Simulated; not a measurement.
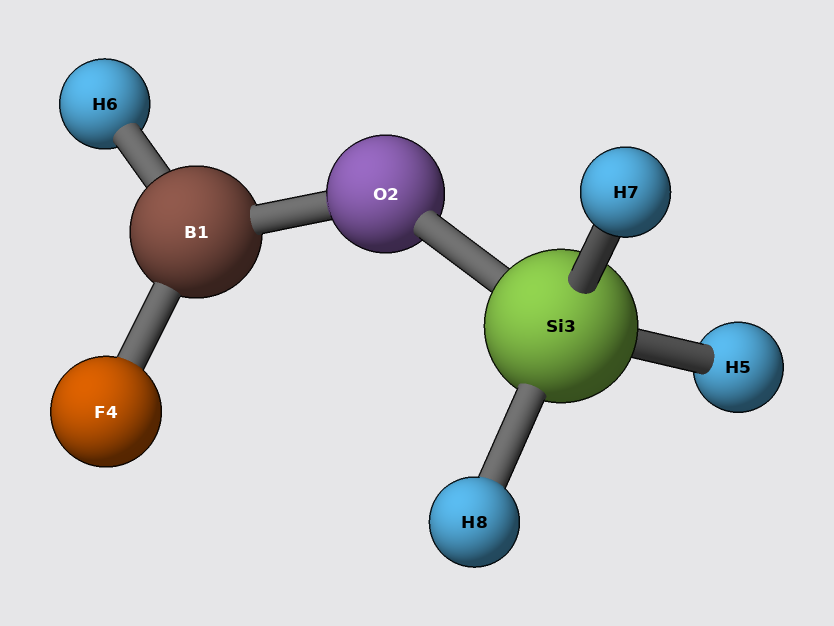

The questions are on Mulliken charges. The computed structure is the end point of a PBE-D4/def2-SVP optimisation. No frequency run is at hand to confirm it as a minimum. Level of theory: RKS PBE-D4/def2-SVP.

Question: Which atom carries the highest charge (most positive or least negative)?

Answer: Si3 (0.48 e).

Question: And the lowest?

Answer: O2 (−0.27 e).

Give the Mulliken charges atom by atom.

| atom | value (e) |
| --- | --- |
| B1 | 0.14 |
| O2 | −0.27 |
| Si3 | 0.48 |
| F4 | −0.09 |
| H5 | −0.06 |
| H6 | −0.07 |
| H7 | −0.06 |
| H8 | −0.06 |

Mulliken values depend strongly on the basis set and can even reverse the polarity of a bond.

Time and hardware: the run behind this (8 atoms in its input) took 53 s of wall time on 2 threads of Intel Xeon Platinum 8488C. The host was shared, and the program was a development build.
